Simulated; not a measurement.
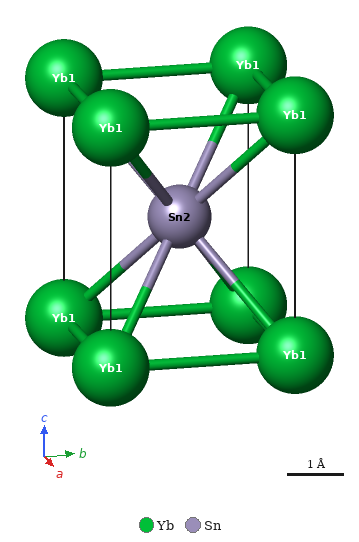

*The structure as given in the input (ball-and-stick view of the cell of the calculation, seen slightly off an axis; atoms are numbered from 1 in the order of the input).*

Near neighbours in the crystal (not all of them lie inside the picture): Yb has 8 Sn at 3.33 Å and 4 Yb at 3.46 Å; Sn has 4 Sn at 3.46 Å and 8 Yb at 3.33 Å.

## Single-point calculation of YbSn

YbSn (P4/mmm, 2 atoms in the cell), computed with DFT PBE, scalar-relativistic, plane waves, PAW, no spin polarisation.

Figures and captions count atoms from 1; the log counts them from 0 in places.

Input file
```yaml
crystal:
  lattice:
    - [3.4564176509, 0.0, 0.0]
    - [0.0, 3.4564176509, 0.0]
    - [0.0, 0.0, 4.5303759923]
  atoms:
    - { symbol: Yb, position: [0.0, 0.0, 0.0] }
    - { symbol: Sn, position: [0.5, 0.5, 0.5] }
basis:
  ecutwfc: 420
  ecutrho_ratio: 4
kpoints:
  mp_grid: { grid: [8, 8, 6] }
hamiltonian:
  xc: pbe
scf:
  occupations: { method: gaussian, width: 0.05 }
output:
  forces: true
  stress: true
  eigenvalues: true
```

Machine: 4 threads of Arm Neoverse V2, 24 GiB of memory available, shared host.

Launch command:
```bash
dft run input.yaml --threads 4 --pin off --max-ram 6144MiB --backend cpu --events-out ev --progress --plain --runs-dir out
```

Log
```
Engine: dft, aarch64-unknown-linux-gnu
Pseudopotentials: kind: paw
Pseudopotential: Yb, paw, valence charge 24, recommended cutoff 420 eV (normal), Yb.paw
Pseudopotential: Sn, paw, valence charge 14, recommended cutoff 420 eV (normal), Sn.paw
Functional definition: PBE
  parameter kappa = 0.804
  parameter beta = 0.06672455060314922
  exchange = pbe_x(kappa = kappa, mu = beta*pi^2/3)
  correlation = pbe_c(beta = beta)
Crystal: 2 atoms, lattice volume = 54.124 Å³
Basis set: ecut = 420 eV, 1035 PW (Γ), exchange–correlation on 48×48×64 points (8 copies of the dense FFT grid, shifted against one another)
Bands: 23, of which v1, the nominal top of the filled ones, is band 19 counted from 1 (18 counted from 0)
Symmetry: 16 space group operations
Space group: P4/mmm (ITA 123), of the structure as read, at distance tolerance 3.8e-5 Å
k-points: 60 of 384
Non-local potential: Yb, projectors of the file, l = 0: 3, l = 1: 2, l = 2: 2, l = 3: 3
Non-local potential: Sn, projectors of the file, l = 0: 2, l = 1: 2, l = 2: 2, l = 3: 2
PAW form: soft (Blöchl's): semilocal exchange-correlation on the pseudo side does not see the compensation charge
PAW one-centre angular grid: Yb, 590 points (default); XC on 64 Gauss nodes
PAW one-centre angular grid: Sn, 590 points (default); XC on 64 Gauss nodes
Initial density: superposition of atomic densities (neutral atoms: chi_scale 0, normalization atom), corrected by the library's trained network
Initial wavefunctions: pseudopotential atomic-orbital guess
Functional: x = pbe(κ = 0.804, μ = 0.2195149727645171), c = pbe(β = 0.06672455060314922)
SCF iter   1: F=—  HF=-19820.499340 eV  |F-HF|=—  |Δ(HF+E_count)|=         —  Δρ=9.55e-3  dr2=4.59e-2  ethr=1.77e-3  ⟨swp⟩=5.9  Hψ=6311  notcnv=0
preconditioner: auto → Resta (q_TF=auto, 2.572 Å⁻¹)  ε∞=6.2  [insulator: Δε(μ)=0.091 eV  Ē_g=13.246 eV  σ=0.050 eV  W_gap=0.80  n_scr=18 (ndim 8)  ℏωp=30.3 eV  f_vac=0.000  D(μ)=0.52/eV (n_scr^D=0)  ε∞_Penn≈6.2]
SCF iter   2: F=—  HF=-19820.491433 eV  |F-HF|=—  |Δ(HF+E_count)|=   7.91e-3  Δρ=3.28e-3  dr2=6.49e-3  ethr=1.21e-4  ⟨swp⟩=2.0  Hψ=3070  notcnv=0  defer=1
SCF iter   3: F=—  HF=-19820.489930 eV  |F-HF|=—  |Δ(HF+E_count)|=   1.50e-3  Δρ=1.10e-3  dr2=9.45e-4  ethr=1.71e-5  ⟨swp⟩=1.4  Hψ=1433  notcnv=0  defer=1
SCF iter   4: F=—  HF=-19820.489803 eV  |F-HF|=—  |Δ(HF+E_count)|=   1.27e-4  Δρ=2.06e-4  dr2=1.19e-5  ethr=2.49e-6  ⟨swp⟩=2.0  Hψ=2424  notcnv=0  defer=1
SCF iter   5: F=—  HF=-19820.489819 eV  |F-HF|=—  |Δ(HF+E_count)|=   1.62e-5  Δρ=7.70e-5  dr2=6.54e-6  ethr=3.13e-8  ⟨swp⟩=2.6  Hψ=2560  notcnv=0  defer=1
SCF iter   6: F=—  HF=-19820.489818 eV  |F-HF|=—  |Δ(HF+E_count)|=   1.07e-6  Δρ=2.91e-5  dr2=5.17e-7  ethr=1.72e-8  ⟨swp⟩=2.4  Hψ=1991  notcnv=0  defer=1
SCF iter   7: F=-19820.489818 eV  HF=-19820.489818 eV  |F-HF|=2.63e-8  |Δ(HF+E_count)|=   1.43e-7  Δρ=7.18e-6  dr2=3.38e-8  ethr=2.63e-10  ⟨swp⟩=8.1  Hψ=7806  notcnv=0
SCF 1 converged in 7 iterations: F = -19820.489818 eV  dr2 = 3.38e-8
  greatest PAW one-centre occupation: 0.997 electrons in one spin orbital (limit 2), on the Yb atom at site 0 (counted from 0), in its partial waves of l = 0
SCF converged after 7 iterations
Free energy (F): -19820.489818 eV
Harris-Foulkes:  -19820.489818 eV  (|F-HF|=2.63e-8)
Internal energy: -19820.488861 eV  (E = F + TS)
E sigma→0 (E₀):  -19820.489340 eV
Entropy (-TS):   -0.000956 eV (-0.478 meV/atom)
Fermi energy:    12.732383 eV
--- Per-component energies (eV) ---
  E_band       = -1.664375
  E_kinetic    = 544.177884
  E_local      = -6803.317248  (includes V_loc(G=0)·N_el)
  E_nonlocal   = 515.487829
  E_hartree    = 3140.741488
  E_xc         = -547.131929
  E_vxc        = -301.249001  (∫ρ·V_xc dr)
  E_paw        = -11490.058953  (= ΣΔE_a)
  E_vpaw       = -238.245965  (= ΣTr[D̂ρ^β])
  E_aug_tail   = 0.000002  (compensation charges beyond the density's cutoff)
  E_ewald      = -5180.387935
  E_smearing   = -0.000956  (= −TS)
  E_closure    = -0.000000  (closes the sum)
  Σ components = -19820.489818   (vs F -19820.489818, Δ=0.00e0)
--- Forces (eV/Å), atoms counted from 1 ---
  atom   1  Yb    -0.00000000     0.00000000     0.00000000
  atom   2  Sn     0.00000000    -0.00000000     0.00000000
  max |Σ_I F_I| component: 2.96e-30 eV/Å
--- Stress (GPa, compression-positive) ---
       -0.185110       0.000000       0.000000
        0.000000      -0.185110       0.000000
        0.000000       0.000000      -0.341704
  P = ⅓ Tr σ = -0.2373 GPa (-2.373 kbar)
--- Band table (eV; the first three rows and the last of 60) ---
  k-point 0: bands = ["-38.7984", "-11.1663", "-11.0390", "-11.0390", "-8.4657", "-8.3544", "-8.3195", "-8.3090", "-8.3090", "3.2974", "11.7207", "11.9836", "12.3090", "12.3376", "12.3376", "12.3822", "12.3822", "12.3829", "12.6933", "13.5056", "16.2591", "16.2591", "17.6162"]
  k-point 1: bands = ["-38.7983", "-11.1754", "-11.0400", "-11.0400", "-8.4655", "-8.3543", "-8.3173", "-8.3070", "-8.3070", "3.5023", "10.0382", "12.3049", "12.3399", "12.3399", "12.3416", "12.3829", "12.3911", "12.3911", "13.5584", "13.8805", "15.6505", "15.6505", "18.3997"]
  k-point 2: bands = ["-38.7981", "-11.1936", "-11.0419", "-11.0419", "-8.4653", "-8.3542", "-8.3129", "-8.3030", "-8.3030", "4.0152", "8.4264", "12.2974", "12.3435", "12.3435", "12.3509", "12.3829", "12.4126", "12.4126", "13.6700", "15.0071", "15.0071", "15.2072", "19.1686"]
  k-point 59: bands = ["-38.7692", "-11.3616", "-11.3616", "-11.1159", "-8.4135", "-8.3288", "-8.3288", "-8.2850", "-8.2446", "8.1061", "10.0587", "10.0587", "10.4406", "12.3405", "12.3405", "12.3871", "12.3871", "12.4055", "12.4238", "12.4460", "15.8993", "16.5992", "16.5992"]
```

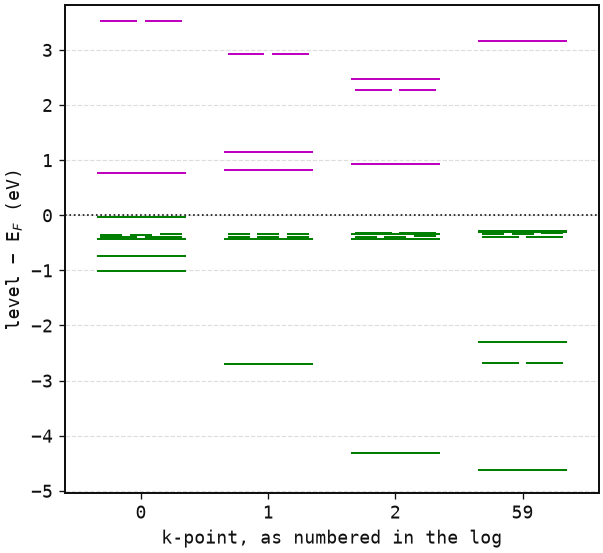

*Kohn–Sham levels near the Fermi level (dotted) at the few k-points that the log prints; levels within 0.02 eV of each other stand side by side.*

The system is metallic on the full mesh.

Key numbers

| quantity | value |
| --- | --- |
| outcome | converged |
| space group (tolerance 0.01 Å) | P4/mmm (123) |
| electrons treated | 38 |
| free energy | −19820.4898 eV |
| Fermi energy | 12.732 eV |
| gap on the k-point mesh | none (metallic) |
| pressure | −0.24 GPa |
| largest force (length of the vector) | under 0.001 eV/Å |
| wall time | 0.98 s (CPU time 3.4 s) |
| peak memory | 0.39 GiB |
